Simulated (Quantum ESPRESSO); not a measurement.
## Carriers in Cd2TeS (invented, CuAu-ordered zincblende type)

Wanted: the gap, valleys, effective masses and constant-relaxation-time transport of Cd2TeS (invented, CuAu-ordered zincblende type).

Calculated with Quantum ESPRESSO 7.5; DFT PBEsol, scalar-relativistic, plane waves, PseudoDojo norm-conserving pseudopotentials.

## 1. The structure

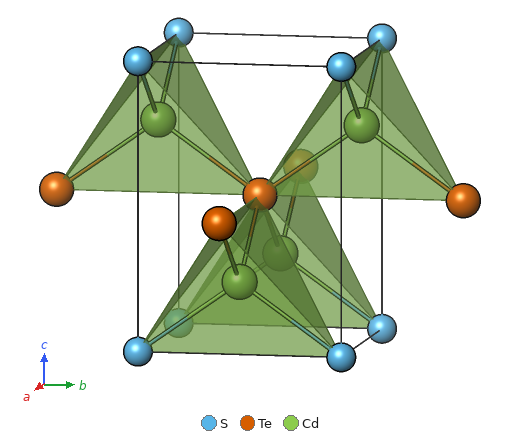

The starting structure, seen slightly off an axis (sulfur blue, tellurium orange, cadmium green). Some periodic images of atoms are drawn too.

## 2. A first look on a coarse mesh

A cheap first run: it tells metal from semiconductor and sets the mesh and the occupations of what follows.

The input, probe.in:

```
&CONTROL
  calculation = 'scf'
  prefix      = 'x'
  outdir      = './tmp'
  pseudo_dir  = './pseudo'
  tprnfor     = .true.
  tstress     = .true.
  verbosity   = 'high'
/
&SYSTEM
  ibrav       = 0
  nat         = 4
  ntyp        = 3
  ecutwfc     = 102.0
  occupations = 'smearing'
  smearing    = 'gaussian'
  degauss     = 0.01
/
&ELECTRONS
  conv_thr         = 1.0d-07
  mixing_beta      = 0.7
  electron_maxstep = 100
/
ATOMIC_SPECIES
 S      32.0600  S.upf
 Te    127.6000  Te.upf
 Cd    112.4140  Cd.upf
CELL_PARAMETERS angstrom
     4.384590000    0.000000000    0.000000000
     0.000000000    4.384590000    0.000000000
     0.000000000    0.000000000    6.200740000
ATOMIC_POSITIONS crystal
 S      0.000000000   0.000000000   0.000000000
 Te     0.500000000   0.500000000   0.500000000
 Cd     0.000000000   0.500000000   0.250000000
 Cd     0.500000000   0.000000000   0.750000000
K_POINTS automatic
 4 4 4 0 0 0
```

The run is started by

```
> OMP_NUM_THREADS=1 mpirun -n 4 pw.x -nk 4 -in probe.in > probe.out
```

Output:

```text
Program PWSCF v.7.5

     This program is part of the open-source Quantum ESPRESSO suite
     for quantum simulation of materials; please cite
         "P. Giannozzi et al., J. Phys.:Condens. Matter 21 395502 (2009);
         "P. Giannozzi et al., J. Phys.:Condens. Matter 29 465901 (2017);
         "P. Giannozzi et al., J. Chem. Phys. 152 154105 (2020);
     in publications or presentations arising from this work. More details at

     Message from routine setup:
     using ibrav=0 with symmetry is DISCOURAGED, use correct ibrav instead

     G-vector sticks info
     --------------------
     sticks:   dense  smooth     PW     G-vecs:    dense   smooth      PW
     Sum        2233    2233    621               112099   112099   16699

     Using Slab Decomposition

     bravais-lattice index     =            0
     lattice parameter (alat)  =       8.2857  a.u.
     unit-cell volume          =     804.4482 (a.u.)^3
     number of atoms/cell      =            4
     number of atomic types    =            3
     number of electrons       =        62.00
     number of Kohn-Sham states=           37
     kinetic-energy cutoff     =     102.0000  Ry
     charge density cutoff     =     408.0000  Ry
     scf convergence threshold =      1.0E-07
     mixing beta               =       0.7000
     number of iterations used =            8  plain     mixing
     Exchange-correlation= PBESOL
                           (   1   4  10   8   0   0   0)

     celldm(1)=   8.285674  celldm(2)=   0.000000  celldm(3)=   0.000000
     celldm(4)=   0.000000  celldm(5)=   0.000000  celldm(6)=   0.000000

     crystal axes: (cart. coord. in units of alat)
               a(1) = (   1.000000   0.000000   0.000000 )
               a(2) = (   0.000000   1.000000   0.000000 )
               a(3) = (   0.000000   0.000000   1.414212 )

     reciprocal axes: (cart. coord. in units 2 pi/alat)
               b(1) = (  1.000000  0.000000  0.000000 )
               b(2) = (  0.000000  1.000000  0.000000 )
               b(3) = (  0.000000  0.000000  0.707108 )

     PseudoPot. # 1 for S  read from file:
     ./pseudo/S.upf
     Pseudo is Norm-conserving + core correction, Zval =  6.0
     Using radial grid of 1146 points,  6 beta functions with:
                l(1) =   0
                l(2) =   0
                l(3) =   1
                l(4) =   1
                l(5) =   2
                l(6) =   2

     PseudoPot. # 2 for Te read from file:
     ./pseudo/Te.upf
     Pseudo is Norm-conserving + core correction, Zval = 16.0
     Using radial grid of 1294 points,  6 beta functions with:
                l(1) =   0
                l(2) =   0
                l(3) =   1
                l(4) =   1
                l(5) =   2
                l(6) =   2

     PseudoPot. # 3 for Cd read from file:
     ./pseudo/Cd.upf
     Pseudo is Norm-conserving + core correction, Zval = 20.0
     Using radial grid of 1368 points,  6 beta functions with:
                l(1) =   0
                l(2) =   0
                l(3) =   1
                l(4) =   1
                l(5) =   2
                l(6) =   2

     atomic species   valence    mass     pseudopotential
     S                 6.00    32.06000     S ( 1.00)
     Te               16.00   127.60000     Te( 1.00)
     Cd               20.00   112.41400     Cd( 1.00)

      8 Sym. Ops. (no inversion) found

                                    s                        frac. trans.

      isym =  1     identity

 cryst.   s( 1) = (     1          0          0      )
                  (     0          1          0      )
                  (     0          0          1      )

 cart.    s( 1) = (  1.0000000  0.0000000  0.0000000 )
                  (  0.0000000  1.0000000  0.0000000 )
                  (  0.0000000  0.0000000  1.0000000 )

      isym =  2     180 deg rotation - cart. axis [0,0,1]

 cryst.   s( 2) = (    -1          0          0      )
                  (     0         -1          0      )
                  (     0          0          1      )

 cart.    s( 2) = ( -1.0000000  0.0000000  0.0000000 )
                  (  0.0000000 -1.0000000  0.0000000 )
                  (  0.0000000  0.0000000  1.0000000 )

      isym =  3     180 deg rotation - cart. axis [1,1,0]

 cryst.   s( 3) = (     0          1          0      )
                  (     1          0          0      )
                  (     0          0         -1      )

 cart.    s( 3) = (  0.0000000  1.0000000  0.0000000 )
                  (  1.0000000  0.0000000  0.0000000 )
                  (  0.0000000  0.0000000 -1.0000000 )

      isym =  4     180 deg rotation - cart. axis [1,-1,0]

 cryst.   s( 4) = (     0         -1          0      )
                  (    -1          0          0      )
                  (     0          0         -1      )

 cart.    s( 4) = (  0.0000000 -1.0000000  0.0000000 )
                  ( -1.0000000  0.0000000  0.0000000 )
                  (  0.0000000  0.0000000 -1.0000000 )

      isym =  5     inv. 180 deg rotation - cart. axis [0,1,0]

 cryst.   s( 5) = (     1          0          0      )
[...]
cart.    s( 5) = (  1.0000000  0.0000000  0.0000000 )
[...]
isym =  6     inv. 180 deg rotation - cart. axis [1,0,0]

 cryst.   s( 6) = (    -1          0          0      )
[...]
cart.    s( 6) = ( -1.0000000  0.0000000  0.0000000 )
[...]
isym =  7     inv.  90 deg rotation - cart. axis [0,0,-1]

 cryst.   s( 7) = (     0          1          0      )
                  (    -1          0          0      )
                  (     0          0         -1      )

 cart.    s( 7) = (  0.0000000 -1.0000000  0.0000000 )
                  (  1.0000000  0.0000000  0.0000000 )
                  (  0.0000000  0.0000000 -1.0000000 )

      isym =  8     inv.  90 deg rotation - cart. axis [0,0,1]

 cryst.   s( 8) = (     0         -1          0      )
                  (     1          0          0      )
                  (     0          0         -1      )

 cart.    s( 8) = (  0.0000000  1.0000000  0.0000000 )
                  ( -1.0000000  0.0000000  0.0000000 )
                  (  0.0000000  0.0000000 -1.0000000 )

   Cartesian axes

     site n.     atom                  positions (alat units)
         1        S      tau(   1) = (   0.0000000   0.0000000   0.0000000  )
         2        Te     tau(   2) = (   0.5000000   0.5000000   0.7071060  )
         3        Cd     tau(   3) = (   0.0000000   0.5000000   0.3535530  )
[...]
10.2019  12.2439  12.7071  13.0751  13.4469

     occupation numbers
[...]
0.0000   0.0000   0.0000   0.0000   0.0000

          k = 0.0000-0.5000-0.3536 ( 14060 PWs)   bands (ev):

[...]
occupation numbers
[...]
k = 0.2500 0.2500 0.0000 ( 13955 PWs)   bands (ev):

[...]
occupation numbers
[...]
k = 0.2500 0.2500 0.1768 ( 14009 PWs)   bands (ev):

[...]
occupation numbers
[...]
k = 0.2500 0.2500-0.3536 ( 14026 PWs)   bands (ev):

[...]
occupation numbers
[...]
k = 0.2500-0.5000 0.0000 ( 13994 PWs)   bands (ev):

[...]
occupation numbers
[...]
k = 0.2500-0.5000 0.1768 ( 14012 PWs)   bands (ev):

[...]
occupation numbers
[...]
k = 0.2500-0.5000-0.3536 ( 13928 PWs)   bands (ev):

[...]
11.0876  11.6837  12.4504  13.4094  13.5844

     occupation numbers
[...]
0.0000   0.0000   0.0000   0.0000   0.0000

          k =-0.5000-0.5000 0.0000 ( 14092 PWs)   bands (ev):

[...]
10.3438  10.3454  10.3454  15.1581  15.1581

     occupation numbers
[...]
0.0000   0.0000   0.0000   0.0000   0.0000

          k =-0.5000-0.5000 0.1768 ( 13968 PWs)   bands (ev):

[...]
10.8636  10.8636  11.1274  14.2985  14.7831

     occupation numbers
[...]
0.0000   0.0000   0.0000   0.0000   0.0000

          k =-0.5000-0.5000-0.3536 ( 13904 PWs)   bands (ev):

   -94.6834 -94.6834 -55.8020 -55.8020 -55.7779 -55.7779 -55.7489 -55.7489
   -28.9663 -28.9663 -28.9571 -28.9549 -28.9437  -4.3630  -3.8687  -0.8897
    -0.8185  -0.8185  -0.7343  -0.7019  -0.7019  -0.6244  -0.6244  -0.2005
     0.0660   3.0047   3.0047   4.8117   4.8381   4.8381   4.9277  11.2310
    11.5133  11.5133  12.6953  12.8410  13.5745

     occupation numbers
     1.0000   1.0000   1.0000   1.0000   1.0000   1.0000   1.0000   1.0000
     1.0000   1.0000   1.0000   1.0000   1.0000   1.0000   1.0000   1.0000
     1.0000   1.0000   1.0000   1.0000   1.0000   1.0000   1.0000   1.0000
     1.0000   1.0000   1.0000   1.0000   1.0000   1.0000   1.0000   0.0000
     0.0000   0.0000   0.0000   0.0000   0.0000

     the Fermi energy is     7.4450 ev

!    total energy              =    -932.33767436 Ry
     estimated scf accuracy    <       0.00000007 Ry
     smearing contrib. (-TS)   =      -0.00000008 Ry
     internal energy E=F+TS    =    -932.33767428 Ry

     The total energy is F=E-TS. E is the sum of the following terms:
     one-electron contribution =    -630.96590457 Ry
     hartree contribution      =     327.45185463 Ry
     xc contribution           =    -151.26705101 Ry
     ewald contribution        =    -477.55657333 Ry

     convergence has been achieved in   7 iterations

     Forces acting on atoms (cartesian axes, Ry/au):

     atom    1 type  1   force =     0.00000000    0.00000000    0.00000000
     atom    2 type  2   force =     0.00000000    0.00000000    0.00000000
     atom    3 type  3   force =     0.00000000    0.00000000   -0.05350957
     atom    4 type  3   force =     0.00000000    0.00000000    0.05350957
     The non-local contrib.  to forces
     atom    1 type  1   force =     0.00000000    0.00000000    0.00000000
     atom    2 type  2   force =     0.00000000    0.00000000    0.00000000
     atom    3 type  3   force =     0.00000000    0.00000000   -0.12069070
     atom    4 type  3   force =     0.00000000    0.00000000    0.12069070
     The ionic contribution  to forces
     atom    1 type  1   force =     0.00000000   -0.00000000    0.00000000
     atom    2 type  2   force =    -0.00000000   -0.00000000    0.00000000
     atom    3 type  3   force =    -0.00000000   -0.00000000  -13.74252683
     atom    4 type  3   force =     0.00000000   -0.00000000   13.74252683
     The local contribution  to forces
     atom    1 type  1   force =    -0.00000000    0.00000000    0.00000000
     atom    2 type  2   force =     0.00000000    0.00000000    0.00000000
     atom    3 type  3   force =     0.00000000    0.00000000   13.80430612
     atom    4 type  3   force =     0.00000000    0.00000000  -13.80430612
     The core correction contribution to forces
[...]
The Hubbard contrib.    to forces
     atom    1 type  1   force =     0.00000000    0.00000000    0.00000000
     atom    2 type  2   force =     0.00000000    0.00000000    0.00000000
     atom    3 type  3   force =     0.00000000    0.00000000    0.00000000
     atom    4 type  3   force =     0.00000000    0.00000000    0.00000000
     The SCF correction term to forces
     atom    1 type  1   force =    -0.00000000   -0.00000000   -0.00000000
     atom    2 type  2   force =    -0.00000000    0.00000000    0.00000000
     atom    3 type  3   force =    -0.00000000    0.00000000   -0.00046291
     atom    4 type  3   force =     0.00000000   -0.00000000    0.00046291

     Total force =     0.075674     Total SCF correction =     0.000655

     Computing stress (Cartesian axis) and pressure

          total   stress  (Ry/bohr**3)                   (kbar)     P=        1.19
   0.00002310   0.00000000   0.00000000            3.40        0.00        0.00
   0.00000000   0.00002310   0.00000000            0.00        3.40        0.00
   0.00000000   0.00000000  -0.00002189            0.00        0.00       -3.22

     kinetic stress (kbar)  44737.11      0.00      0.00
                                0.00  44737.11      0.00
                                0.00      0.00  44726.83

     local   stress (kbar) -28367.32     -0.00     -0.00
                               -0.00 -28367.32      0.00
                               -0.00      0.00 -24235.13

     nonloc. stress (kbar)  -1767.00     -0.00      0.00
                               -0.00  -1767.00      0.00
                                0.00      0.00  -1772.58

     hartree stress (kbar)  20600.46      0.00     -0.00
                                0.00  20600.46      0.00
                               -0.00      0.00  18678.43

     exc-cor stress (kbar)   5576.98      0.00     -0.00
                                0.00   5576.98      0.00
                               -0.00      0.00   5576.77

     corecor stress (kbar) -12401.06      0.00     -0.00
                                0.00 -12401.06      0.00
                               -0.00      0.00 -12400.89

     ewald   stress (kbar) -28375.76     -0.00      0.00
                               -0.00 -28375.76      0.00
                                0.00      0.00 -30576.66

     hubbard stress (kbar)      0.00      0.00      0.00
                                0.00      0.00      0.00
                                0.00      0.00      0.00

     DFT-D   stress (kbar)      0.00      0.00      0.00
[...]
XDM     stress (kbar)      0.00      0.00      0.00
[...]
dft-nl  stress (kbar)      0.00      0.00      0.00
                                0.00      0.00      0.00
                                0.00      0.00      0.00

     TS-vdW  stress (kbar)      0.00      0.00      0.00
                                0.00      0.00      0.00
                                0.00      0.00      0.00

     MDB     stress (kbar)      0.00      0.00      0.00
                                0.00      0.00      0.00
                                0.00      0.00      0.00

     3D-RISM stress (kbar)      0.00      0.00      0.00
                                0.00      0.00      0.00
                                0.00      0.00      0.00

     Writing all to output data dir ./tmp/x.save/ :
     XML data file, charge density, pseudopotentials, collected wavefunctions

   JOB DONE.
```

It took 32 s on 4 MPI ranks of Arm Neoverse V2, shared host; peak memory 0.2 GiB; 2.1 min of CPU time.

A gap read on the k-mesh alone can miss the band edges.

Numbers from this step:

```yaml
free_energy: -12685.1003 eV
energy_per_atom: -3171.2751 eV
volume_per_atom: 29.80 Å³
pressure: 0.1193 GPa
gap_on_the_ground_state_mesh: 0.7718 eV
```

Force by atom:

| atom | x (eV/Å) | y (eV/Å) | z (eV/Å) | size |
| --- | --- | --- | --- | --- |
| S1 | 0.00 | 0.00 | 0.00 | 0.00 |
| Te2 | 0.00 | 0.00 | 0.00 | 0.00 |
| Cd3 | 0.00 | 0.00 | -1.38 | 1.38 |
| Cd4 | 0.00 | 0.00 | 1.38 | 1.38 |

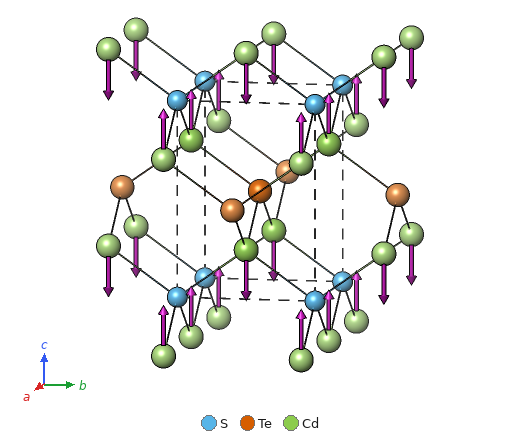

Force as arrows, the longest 1.38 eV/Å. Some periodic images of atoms are drawn too.

The cell starts near rest (0.1 GPa), and the mesh shows a gap of 0.77 eV.

(Continued in part 2 of 7.)

[Launcher and loader lines and one remark on files are left out of these logs.]

[Logs are printed without paths, hosts, clocks, repeated set-up lines and the standing remarks that a program may print on its own settings, such as how far it seeks lower states.]

[Hosts, paths, dates, database ids (printed as entryN), source tags and the programs' standing remarks are cut or masked in the printed files.]
